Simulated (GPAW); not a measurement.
# Band structures of GaP and InP

GaP and InP in single layers of one structure, both computed with LDA in GPAW. They differ in one element alone, Ga and In, which stand in one column of the periodic table. Each panel has its zero at its own valence-band top.

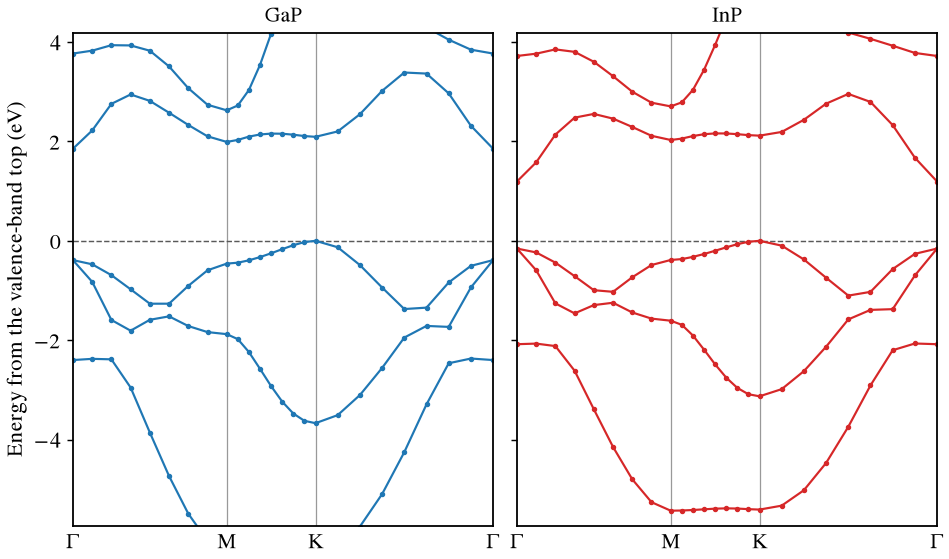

| compound | a (Å) | gap on the path (eV) | kind | valence top | conduction bottom |
| --- | --- | --- | --- | --- | --- |
| GaP | 3.85 | 1.85 | indirect | K | Γ |
| InP | 4.13 | 1.19 | indirect | K | Γ |

From GaP to InP the gap falls, from 1.85 to 1.19 eV. Both gaps are indirect on this path. Spin–orbit coupling is left out, which matters most for the heaviest of them.

Measured cost of this study's runs, whether or not they are used above (GPAW, LDA, 2 atoms, cutoff 450 eV), on shared hosts:

| run | formula | k-mesh | hardware | wall time |
| --- | --- | --- | --- | --- |
| SCF | GaP | 9×9×1 | 4 MPI ranks of Arm Neoverse V2 | 3.9 s |
| bands | GaP | – | 4 MPI ranks of Arm Neoverse V2 | 4.9 s |
| SCF | InP | 9×9×1 | 8 MPI ranks of AMD EPYC 7R43 (Zen 3) | 6.9 s |
| bands | InP | – | 8 MPI ranks of AMD EPYC 7R43 (Zen 3) | 9.5 s |

Each time is that of one step. Some steps read the files of earlier runs, which need not all be listed here.
